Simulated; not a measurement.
**Molecular dynamics of AlNH₂ClF (part 1 of 5)**

- system: AlNH₂ClF
- method: RKS B3LYP/def2-SVP

It belongs to a series of runs on one base structure; here: dynamics from the start.

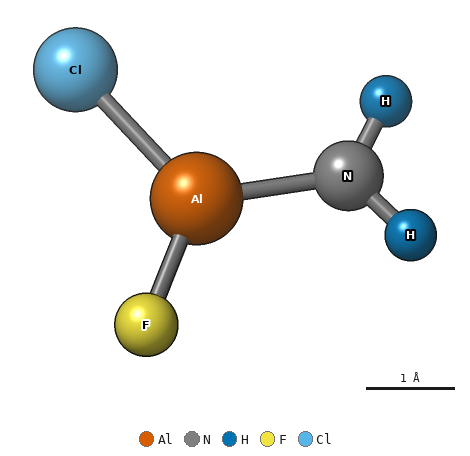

**Figure 1.** The structure as given in the input (ball-and-stick view, seen at a tilt). Sticks mark near contacts. Bond lengths as drawn: Al–Cl 2.09 Å, Al–F 1.66 Å, Al–N 1.75 Å and H–N 1.01 to 1.02 Å.

**Input file**
```yaml
crystal:
  periodic: [false, false, false]
  atoms:
    - { symbol: Al, position_ang: [-0.028863, 0.008001, 0.059749] }
    - { symbol: "N", position_ang: [-0.009621, -0.001805, 1.814312] }
    - { symbol: H, position_ang: [-0.836524, -0.061316, 2.399809] }
    - { symbol: H, position_ang: [0.82867, 0.051525, 2.384461] }
    - { symbol: F, position_ang: [1.399413, 0.109312, -0.780821] }
    - { symbol: Cl, position_ang: [-1.820775, -0.105717, -1.01751] }
basis:
  gaussian: { orbitals: def2-SVP }
hamiltonian:
  xc: b3lyp
md:
  timestep: 0.25
  n_steps: 250
  ensemble: nvt_langevin
  temperature: 300.0
  initial_velocities: maxwell_boltzmann
  seed: 319729
  friction: 0.02
```

Command:
```bash
dft run input.yaml --threads 1 --pin off --max-ram 2048MiB --backend cpu --events-out ev --progress --plain --runs-dir out
```

**The program's output**
```
Engine: dft, aarch64-unknown-linux-gnu
Functional definition: B3LYP
  parameter a0 = 0.2
  parameter ax = 0.72
  parameter ac = 0.81
  exchange = (1 - a0 - ax)*slater_x + ax*b88_x + a0*exact_x
  correlation = (1 - ac)*vwn_rpa_c + ac*lyp_c
739 factors; integrals over basis functions are off by at most 4.7e-4 eV
mean field evaluation 1: about -23347.0652 eV, gradient 6.7e1 eV
mean field evaluation 2: about -23328.0269 eV, gradient 1.1e2 eV
mean field evaluation 4: about -23355.5444 eV, gradient 7.1e0 eV
mean field evaluation 8: about -23355.6431 eV, gradient 3.2e-1 eV
mean field evaluation 16: about -23355.6433 eV, gradient 4.9e-5 eV
mean field -23355.64327091 eV, -858.3040591823 hartree, gradient 4.9e-5 eV, S^2 0.000000; 0 other end points of the search recorded, 0 dependent functions left out
the calculation of the forces begins
reference -23355.64349715 eV, -858.3040674966 hartree; 24, 24 occupied and 50, 50 virtual orbitals, 739 factors
md step     0: t =     0.00 fs  T =   250.0 K  F+E_penalty+E_count = -23355.64327091 eV  E_kin = 0.193890 eV  (25 SCF iters)
these checks for a lower state are left out or cut short: starts, cluster_reference, orbital_swaps, neighbouring_geometries, increment
739 factors; integrals over basis functions are off by at most 4.7e-4 eV
mean field -23355.64177576 eV, -858.3040042365 hartree, gradient 1.0e-5 eV, S^2 0.000000; 0 other end points of the search recorded, 0 dependent functions left out
the calculation of the forces begins
reference -23355.64200203 eV, -858.3040125519 hartree; 24, 24 occupied and 50, 50 virtual orbitals, 739 factors
md step     1: t =     0.25 fs  T =   231.6 K  F+E_penalty+E_count = -23355.64177576 eV  E_kin = 0.179625 eV  (23 SCF iters)
[... from here on the SCF iterations and repeated set-up lines of each step are left out, up to the last step ...]
md step     2: t =     0.50 fs  T =   217.4 K  F+E_penalty+E_count = -23355.63747786 eV  E_kin = 0.168630 eV  (24 SCF iters)
md step     3: t =     0.75 fs  T =   208.1 K  F+E_penalty+E_count = -23355.63112645 eV  E_kin = 0.161407 eV  (23 SCF iters)
md step     4: t =     1.00 fs  T =   205.3 K  F+E_penalty+E_count = -23355.62346637 eV  E_kin = 0.159231 eV  (22 SCF iters)
md step     5: t =     1.25 fs  T =   194.1 K  F+E_penalty+E_count = -23355.61507229 eV  E_kin = 0.150524 eV  (22 SCF iters)
md step     6: t =     1.50 fs  T =   178.3 K  F+E_penalty+E_count = -23355.60716204 eV  E_kin = 0.138266 eV  (23 SCF iters)
md step     7: t =     1.75 fs  T =   173.5 K  F+E_penalty+E_count = -23355.59994791 eV  E_kin = 0.134556 eV  (23 SCF iters)
md step     8: t =     2.00 fs  T =   184.4 K  F+E_penalty+E_count = -23355.59352512 eV  E_kin = 0.142997 eV  (24 SCF iters)
md step     9: t =     2.25 fs  T =   166.1 K  F+E_penalty+E_count = -23355.58946846 eV  E_kin = 0.128800 eV  (22 SCF iters)
md step    10: t =     2.50 fs  T =   147.1 K  F+E_penalty+E_count = -23355.58809151 eV  E_kin = 0.114054 eV  (22 SCF iters)
md step    11: t =     2.75 fs  T =   141.1 K  F+E_penalty+E_count = -23355.58789527 eV  E_kin = 0.109406 eV  (23 SCF iters)
md step    12: t =     3.00 fs  T =   130.2 K  F+E_penalty+E_count = -23355.58940615 eV  E_kin = 0.100961 eV  (22 SCF iters)
md step    13: t =     3.25 fs  T =   134.1 K  F+E_penalty+E_count = -23355.59315296 eV  E_kin = 0.104014 eV  (23 SCF iters)
md step    14: t =     3.50 fs  T =   139.8 K  F+E_penalty+E_count = -23355.59750992 eV  E_kin = 0.108443 eV  (23 SCF iters)
md step    15: t =     3.75 fs  T =   163.7 K  F+E_penalty+E_count = -23355.60213931 eV  E_kin = 0.126994 eV  (23 SCF iters)
md step    16: t =     4.00 fs  T =   163.8 K  F+E_penalty+E_count = -23355.60636557 eV  E_kin = 0.127065 eV  (23 SCF iters)
md step    17: t =     4.25 fs  T =   180.0 K  F+E_penalty+E_count = -23355.60924182 eV  E_kin = 0.139571 eV  (23 SCF iters)
md step    18: t =     4.50 fs  T =   170.5 K  F+E_penalty+E_count = -23355.61081257 eV  E_kin = 0.132233 eV  (23 SCF iters)
md step    19: t =     4.75 fs  T =   168.6 K  F+E_penalty+E_count = -23355.61064122 eV  E_kin = 0.130768 eV  (23 SCF iters)
md step    20: t =     5.00 fs  T =   165.4 K  F+E_penalty+E_count = -23355.60816363 eV  E_kin = 0.128269 eV  (23 SCF iters)
md step    21: t =     5.25 fs  T =   157.0 K  F+E_penalty+E_count = -23355.60357759 eV  E_kin = 0.121771 eV  (26 SCF iters)
md step    22: t =     5.50 fs  T =   145.1 K  F+E_penalty+E_count = -23355.59707572 eV  E_kin = 0.112556 eV  (23 SCF iters)
md step    23: t =     5.75 fs  T =   147.4 K  F+E_penalty+E_count = -23355.58934320 eV  E_kin = 0.114354 eV  (23 SCF iters)
md step    24: t =     6.00 fs  T =   123.8 K  F+E_penalty+E_count = -23355.58141681 eV  E_kin = 0.096053 eV  (23 SCF iters)
md step    25: t =     6.25 fs  T =   113.8 K  F+E_penalty+E_count = -23355.57392935 eV  E_kin = 0.088260 eV  (24 SCF iters)
md step    26: t =     6.50 fs  T =    98.5 K  F+E_penalty+E_count = -23355.56804174 eV  E_kin = 0.076385 eV  (23 SCF iters)
md step    27: t =     6.75 fs  T =    97.4 K  F+E_penalty+E_count = -23355.56440060 eV  E_kin = 0.075524 eV  (23 SCF iters)
md step    28: t =     7.00 fs  T =    96.1 K  F+E_penalty+E_count = -23355.56393093 eV  E_kin = 0.074505 eV  (19 SCF iters)
md step    29: t =     7.25 fs  T =    92.2 K  F+E_penalty+E_count = -23355.56736953 eV  E_kin = 0.071532 eV  (20 SCF iters)
md step    30: t =     7.50 fs  T =    99.0 K  F+E_penalty+E_count = -23355.57397188 eV  E_kin = 0.076765 eV  (23 SCF iters)
md step    31: t =     7.75 fs  T =   112.5 K  F+E_penalty+E_count = -23355.58228797 eV  E_kin = 0.087240 eV  (23 SCF iters)
md step    32: t =     8.00 fs  T =   123.2 K  F+E_penalty+E_count = -23355.59130081 eV  E_kin = 0.095555 eV  (23 SCF iters)
md step    33: t =     8.25 fs  T =   134.6 K  F+E_penalty+E_count = -23355.60017037 eV  E_kin = 0.104354 eV  (23 SCF iters)
md step    34: t =     8.50 fs  T =   142.3 K  F+E_penalty+E_count = -23355.60822379 eV  E_kin = 0.110327 eV  (23 SCF iters)
md step    35: t =     8.75 fs  T =   163.5 K  F+E_penalty+E_count = -23355.61472924 eV  E_kin = 0.126778 eV  (23 SCF iters)
md step    36: t =     9.00 fs  T =   166.5 K  F+E_penalty+E_count = -23355.61894908 eV  E_kin = 0.129102 eV  (23 SCF iters)
md step    37: t =     9.25 fs  T =   179.9 K  F+E_penalty+E_count = -23355.62034362 eV  E_kin = 0.139487 eV  (23 SCF iters)
md step    38: t =     9.50 fs  T =   178.0 K  F+E_penalty+E_count = -23355.61892221 eV  E_kin = 0.138053 eV  (24 SCF iters)
md step    39: t =     9.75 fs  T =   180.6 K  F+E_penalty+E_count = -23355.61506835 eV  E_kin = 0.140065 eV  (23 SCF iters)
md step    40: t =    10.00 fs  T =   171.8 K  F+E_penalty+E_count = -23355.60940091 eV  E_kin = 0.133274 eV  (23 SCF iters)
md step    41: t =    10.25 fs  T =   177.2 K  F+E_penalty+E_count = -23355.60238931 eV  E_kin = 0.137396 eV  (23 SCF iters)
md step    42: t =    10.50 fs  T =   158.2 K  F+E_penalty+E_count = -23355.59426383 eV  E_kin = 0.122700 eV  (23 SCF iters)
md step    43: t =    10.75 fs  T =   128.3 K  F+E_penalty+E_count = -23355.58609813 eV  E_kin = 0.099470 eV  (23 SCF iters)
md step    44: t =    11.00 fs  T =   122.6 K  F+E_penalty+E_count = -23355.57846315 eV  E_kin = 0.095122 eV  (27 SCF iters)
md step    45: t =    11.25 fs  T =   118.0 K  F+E_penalty+E_count = -23355.57196225 eV  E_kin = 0.091498 eV  (22 SCF iters)
md step    46: t =    11.50 fs  T =   121.2 K  F+E_penalty+E_count = -23355.56649125 eV  E_kin = 0.094002 eV  (22 SCF iters)
md step    47: t =    11.75 fs  T =   120.4 K  F+E_penalty+E_count = -23355.56141062 eV  E_kin = 0.093388 eV  (22 SCF iters)
md step    48: t =    12.00 fs  T =   111.2 K  F+E_penalty+E_count = -23355.55757830 eV  E_kin = 0.086208 eV  (22 SCF iters)
md step    49: t =    12.25 fs  T =   120.0 K  F+E_penalty+E_count = -23355.55530159 eV  E_kin = 0.093104 eV  (22 SCF iters)
md step    50: t =    12.50 fs  T =   100.2 K  F+E_penalty+E_count = -23355.55469214 eV  E_kin = 0.077678 eV  (23 SCF iters)
md step    51: t =    12.75 fs  T =   105.0 K  F+E_penalty+E_count = -23355.55628621 eV  E_kin = 0.081401 eV  (23 SCF iters)
md step    52: t =    13.00 fs  T =   110.1 K  F+E_penalty+E_count = -23355.55978851 eV  E_kin = 0.085396 eV  (23 SCF iters)
md step    53: t =    13.25 fs  T =   114.7 K  F+E_penalty+E_count = -23355.56345452 eV  E_kin = 0.088936 eV  (23 SCF iters)
md step    54: t =    13.50 fs  T =   117.6 K  F+E_penalty+E_count = -23355.56612823 eV  E_kin = 0.091219 eV  (23 SCF iters)
md step    55: t =    13.75 fs  T =   119.6 K  F+E_penalty+E_count = -23355.56747937 eV  E_kin = 0.092755 eV  (23 SCF iters)
md step    56: t =    14.00 fs  T =   119.1 K  F+E_penalty+E_count = -23355.56646773 eV  E_kin = 0.092370 eV  (23 SCF iters)
md step    57: t =    14.25 fs  T =   122.7 K  F+E_penalty+E_count = -23355.56286120 eV  E_kin = 0.095128 eV  (23 SCF iters)
md step    58: t =    14.50 fs  T =   130.4 K  F+E_penalty+E_count = -23355.55739032 eV  E_kin = 0.101141 eV  (23 SCF iters)
md step    59: t =    14.75 fs  T =   138.7 K  F+E_penalty+E_count = -23355.55016633 eV  E_kin = 0.107599 eV  (23 SCF iters)
md step    60: t =    15.00 fs  T =   139.8 K  F+E_penalty+E_count = -23355.54139000 eV  E_kin = 0.108442 eV  (23 SCF iters)
md step    61: t =    15.25 fs  T =   126.8 K  F+E_penalty+E_count = -23355.53206926 eV  E_kin = 0.098377 eV  (23 SCF iters)
md step    62: t =    15.50 fs  T =   126.4 K  F+E_penalty+E_count = -23355.52276382 eV  E_kin = 0.098068 eV  (23 SCF iters)
md step    63: t =    15.75 fs  T =   130.4 K  F+E_penalty+E_count = -23355.51508836 eV  E_kin = 0.101107 eV  (24 SCF iters)
md step    64: t =    16.00 fs  T =   133.9 K  F+E_penalty+E_count = -23355.50986377 eV  E_kin = 0.103853 eV  (23 SCF iters)
md step    65: t =    16.25 fs  T =   127.2 K  F+E_penalty+E_count = -23355.50609123 eV  E_kin = 0.098619 eV  (24 SCF iters)
md step    66: t =    16.50 fs  T =   124.7 K  F+E_penalty+E_count = -23355.50475495 eV  E_kin = 0.096714 eV  (23 SCF iters)
md step    67: t =    16.75 fs  T =   139.6 K  F+E_penalty+E_count = -23355.50784914 eV  E_kin = 0.108296 eV  (23 SCF iters)
md step    68: t =    17.00 fs  T =   145.6 K  F+E_penalty+E_count = -23355.51540257 eV  E_kin = 0.112926 eV  (25 SCF iters)
md step    69: t =    17.25 fs  T =   172.8 K  F+E_penalty+E_count = -23355.52647044 eV  E_kin = 0.134008 eV  (23 SCF iters)
md step    70: t =    17.50 fs  T =   181.8 K  F+E_penalty+E_count = -23355.53914522 eV  E_kin = 0.140991 eV  (23 SCF iters)
md step    71: t =    17.75 fs  T =   221.5 K  F+E_penalty+E_count = -23355.55167164 eV  E_kin = 0.171768 eV  (23 SCF iters)
md step    72: t =    18.00 fs  T =   255.6 K  F+E_penalty+E_count = -23355.56349060 eV  E_kin = 0.198206 eV  (23 SCF iters)
md step    73: t =    18.25 fs  T =   260.7 K  F+E_penalty+E_count = -23355.57359964 eV  E_kin = 0.202176 eV  (23 SCF iters)
md step    74: t =    18.50 fs  T =   287.7 K  F+E_penalty+E_count = -23355.58117260 eV  E_kin = 0.223111 eV  (23 SCF iters)
md step    75: t =    18.75 fs  T =   274.5 K  F+E_penalty+E_count = -23355.58562222 eV  E_kin = 0.212911 eV  (23 SCF iters)
md step    76: t =    19.00 fs  T =   263.2 K  F+E_penalty+E_count = -23355.58723197 eV  E_kin = 0.204110 eV  (23 SCF iters)
md step    77: t =    19.25 fs  T =   270.8 K  F+E_penalty+E_count = -23355.58655014 eV  E_kin = 0.210041 eV  (23 SCF iters)
md step    78: t =    19.50 fs  T =   272.0 K  F+E_penalty+E_count = -23355.58354873 eV  E_kin = 0.210916 eV  (23 SCF iters)
md step    79: t =    19.75 fs  T =   238.3 K  F+E_penalty+E_count = -23355.57826940 eV  E_kin = 0.184824 eV  (23 SCF iters)
md step    80: t =    20.00 fs  T =   228.4 K  F+E_penalty+E_count = -23355.57140791 eV  E_kin = 0.177156 eV  (23 SCF iters)
md step    81: t =    20.25 fs  T =   209.1 K  F+E_penalty+E_count = -23355.56452190 eV  E_kin = 0.162163 eV  (24 SCF iters)
md step    82: t =    20.50 fs  T =   193.7 K  F+E_penalty+E_count = -23355.55854327 eV  E_kin = 0.150256 eV  (23 SCF iters)
md step    83: t =    20.75 fs  T =   183.0 K  F+E_penalty+E_count = -23355.55335829 eV  E_kin = 0.141956 eV  (22 SCF iters)
md step    84: t =    21.00 fs  T =   189.6 K  F+E_penalty+E_count = -23355.54980864 eV  E_kin = 0.147016 eV  (22 SCF iters)
md step    85: t =    21.25 fs  T =   183.5 K  F+E_penalty+E_count = -23355.54889202 eV  E_kin = 0.142300 eV  (23 SCF iters)
md step    86: t =    21.50 fs  T =   198.4 K  F+E_penalty+E_count = -23355.55052982 eV  E_kin = 0.153836 eV  (23 SCF iters)
md step    87: t =    21.75 fs  T =   199.2 K  F+E_penalty+E_count = -23355.55370443 eV  E_kin = 0.154505 eV  (23 SCF iters)
md step    88: t =    22.00 fs  T =   196.9 K  F+E_penalty+E_count = -23355.55830820 eV  E_kin = 0.152689 eV  (23 SCF iters)
md step    89: t =    22.25 fs  T =   204.9 K  F+E_penalty+E_count = -23355.56372780 eV  E_kin = 0.158910 eV  (24 SCF iters)
md step    90: t =    22.50 fs  T =   234.1 K  F+E_penalty+E_count = -23355.56964316 eV  E_kin = 0.181571 eV  (25 SCF iters)
md step    91: t =    22.75 fs  T =   243.5 K  F+E_penalty+E_count = -23355.57546970 eV  E_kin = 0.188830 eV  (23 SCF iters)
md step    92: t =    23.00 fs  T =   256.1 K  F+E_penalty+E_count = -23355.57987357 eV  E_kin = 0.198651 eV  (23 SCF iters)
md step    93: t =    23.25 fs  T =   265.0 K  F+E_penalty+E_count = -23355.58287387 eV  E_kin = 0.205544 eV  (23 SCF iters)
md step    94: t =    23.50 fs  T =   270.6 K  F+E_penalty+E_count = -23355.58408538 eV  E_kin = 0.209844 eV  (23 SCF iters)
md step    95: t =    23.75 fs  T =   290.3 K  F+E_penalty+E_count = -23355.58250794 eV  E_kin = 0.225150 eV  (23 SCF iters)
md step    96: t =    24.00 fs  T =   295.4 K  F+E_penalty+E_count = -23355.57827011 eV  E_kin = 0.229102 eV  (23 SCF iters)
md step    97: t =    24.25 fs  T =   291.3 K  F+E_penalty+E_count = -23355.57130695 eV  E_kin = 0.225914 eV  (23 SCF iters)
md step    98: t =    24.50 fs  T =   274.8 K  F+E_penalty+E_count = -23355.56183698 eV  E_kin = 0.213104 eV  (23 SCF iters)
md step    99: t =    24.75 fs  T =   249.3 K  F+E_penalty+E_count = -23355.55162247 eV  E_kin = 0.193363 eV  (23 SCF iters)
md step   100: t =    25.00 fs  T =   227.5 K  F+E_penalty+E_count = -23355.54252222 eV  E_kin = 0.176445 eV  (23 SCF iters)
md step   101: t =    25.25 fs  T =   238.2 K  F+E_penalty+E_count = -23355.53545840 eV  E_kin = 0.184727 eV  (22 SCF iters)
md step   102: t =    25.50 fs  T =   214.3 K  F+E_penalty+E_count = -23355.53053745 eV  E_kin = 0.166193 eV  (22 SCF iters)
md step   103: t =    25.75 fs  T =   216.8 K  F+E_penalty+E_count = -23355.52849354 eV  E_kin = 0.168135 eV  (22 SCF iters)
md step   104: t =    26.00 fs  T =   196.2 K  F+E_penalty+E_count = -23355.52884141 eV  E_kin = 0.152152 eV  (22 SCF iters)
md step   105: t =    26.25 fs  T =   197.9 K  F+E_penalty+E_count = -23355.53137160 eV  E_kin = 0.153453 eV  (22 SCF iters)
md step   106: t =    26.50 fs  T =   204.0 K  F+E_penalty+E_count = -23355.53604199 eV  E_kin = 0.158178 eV  (22 SCF iters)
md step   107: t =    26.75 fs  T =   209.4 K  F+E_penalty+E_count = -23355.54109454 eV  E_kin = 0.162434 eV  (23 SCF iters)
md step   108: t =    27.00 fs  T =   214.9 K  F+E_penalty+E_count = -23355.54558549 eV  E_kin = 0.166631 eV  (23 SCF iters)
md step   109: t =    27.25 fs  T =   208.4 K  F+E_penalty+E_count = -23355.54920784 eV  E_kin = 0.161662 eV  (23 SCF iters)
md step   110: t =    27.50 fs  T =   241.8 K  F+E_penalty+E_count = -23355.55114442 eV  E_kin = 0.187502 eV  (23 SCF iters)
md step   111: t =    27.75 fs  T =   235.9 K  F+E_penalty+E_count = -23355.55053815 eV  E_kin = 0.182968 eV  (23 SCF iters)
md step   112: t =    28.00 fs  T =   251.6 K  F+E_penalty+E_count = -23355.54745201 eV  E_kin = 0.195146 eV  (26 SCF iters)
md step   113: t =    28.25 fs  T =   214.0 K  F+E_penalty+E_count = -23355.54215085 eV  E_kin = 0.165972 eV  (23 SCF iters)
md step   114: t =    28.50 fs  T =   196.0 K  F+E_penalty+E_count = -23355.53556935 eV  E_kin = 0.152035 eV  (23 SCF iters)
md step   115: t =    28.75 fs  T =   184.6 K  F+E_penalty+E_count = -23355.52865135 eV  E_kin = 0.143188 eV  (23 SCF iters)
md step   116: t =    29.00 fs  T =   190.1 K  F+E_penalty+E_count = -23355.52166057 eV  E_kin = 0.147412 eV  (23 SCF iters)
md step   117: t =    29.25 fs  T =   182.3 K  F+E_penalty+E_count = -23355.51510402 eV  E_kin = 0.141406 eV  (22 SCF iters)
md step   118: t =    29.50 fs  T =   167.4 K  F+E_penalty+E_count = -23355.50936967 eV  E_kin = 0.129866 eV  (22 SCF iters)
md step   119: t =    29.75 fs  T =   158.1 K  F+E_penalty+E_count = -23355.50425182 eV  E_kin = 0.122586 eV  (23 SCF iters)
md step   120: t =    30.00 fs  T =   140.1 K  F+E_penalty+E_count = -23355.50077739 eV  E_kin = 0.108693 eV  (23 SCF iters)
md step   121: t =    30.25 fs  T =   140.8 K  F+E_penalty+E_count = -23355.49941467 eV  E_kin = 0.109176 eV  (22 SCF iters)
md step   122: t =    30.50 fs  T =   151.3 K  F+E_penalty+E_count = -23355.50116131 eV  E_kin = 0.117336 eV  (22 SCF iters)
md step   123: t =    30.75 fs  T =   145.0 K  F+E_penalty+E_count = -23355.50628450 eV  E_kin = 0.112461 eV  (23 SCF iters)
md step   124: t =    31.00 fs  T =   140.9 K  F+E_penalty+E_count = -23355.51305908 eV  E_kin = 0.109302 eV  (23 SCF iters)
md step   125: t =    31.25 fs  T =   137.0 K  F+E_penalty+E_count = -23355.52044243 eV  E_kin = 0.106221 eV  (23 SCF iters)
md step   126: t =    31.50 fs  T =   167.2 K  F+E_penalty+E_count = -23355.52850858 eV  E_kin = 0.129672 eV  (23 SCF iters)
md step   127: t =    31.75 fs  T =   174.6 K  F+E_penalty+E_count = -23355.53705766 eV  E_kin = 0.135374 eV  (23 SCF iters)
md step   128: t =    32.00 fs  T =   183.7 K  F+E_penalty+E_count = -23355.54463683 eV  E_kin = 0.142457 eV  (23 SCF iters)
md step   129: t =    32.25 fs  T =   206.2 K  F+E_penalty+E_count = -23355.55112995 eV  E_kin = 0.159931 eV  (23 SCF iters)
md step   130: t =    32.50 fs  T =   213.0 K  F+E_penalty+E_count = -23355.55624913 eV  E_kin = 0.165226 eV  (23 SCF iters)
md step   131: t =    32.75 fs  T =   221.9 K  F+E_penalty+E_count = -23355.55854369 eV  E_kin = 0.172111 eV  (23 SCF iters)
md step   132: t =    33.00 fs  T =   207.8 K  F+E_penalty+E_count = -23355.55715093 eV  E_kin = 0.161135 eV  (23 SCF iters)
md step   133: t =    33.25 fs  T =   184.6 K  F+E_penalty+E_count = -23355.55195956 eV  E_kin = 0.143171 eV  (23 SCF iters)
md step   134: t =    33.50 fs  T =   170.0 K  F+E_penalty+E_count = -23355.54343078 eV  E_kin = 0.131853 eV  (23 SCF iters)
md step   135: t =    33.75 fs  T =   161.6 K  F+E_penalty+E_count = -23355.53226161 eV  E_kin = 0.125312 eV  (26 SCF iters)
md step   136: t =    34.00 fs  T =   160.7 K  F+E_penalty+E_count = -23355.51923478 eV  E_kin = 0.124606 eV  (23 SCF iters)
md step   137: t =    34.25 fs  T =   162.0 K  F+E_penalty+E_count = -23355.50565489 eV  E_kin = 0.125639 eV  (24 SCF iters)
md step   138: t =    34.50 fs  T =   142.1 K  F+E_penalty+E_count = -23355.49439623 eV  E_kin = 0.110222 eV  (23 SCF iters)
md step   139: t =    34.75 fs  T =   137.0 K  F+E_penalty+E_count = -23355.48707051 eV  E_kin = 0.106217 eV  (22 SCF iters)
md step   140: t =    35.00 fs  T =   140.0 K  F+E_penalty+E_count = -23355.48354373 eV  E_kin = 0.108605 eV  (22 SCF iters)
md step   141: t =    35.25 fs  T =   146.3 K  F+E_penalty+E_count = -23355.48428415 eV  E_kin = 0.113429 eV  (22 SCF iters)
```

The B3LYP/def2-SVP dynamics run behind this (6 atoms in its input) took 8 min on one thread of Arm Neoverse V2, with a peak memory of 0.13 GiB. The host was shared with other jobs. The program was a development build.
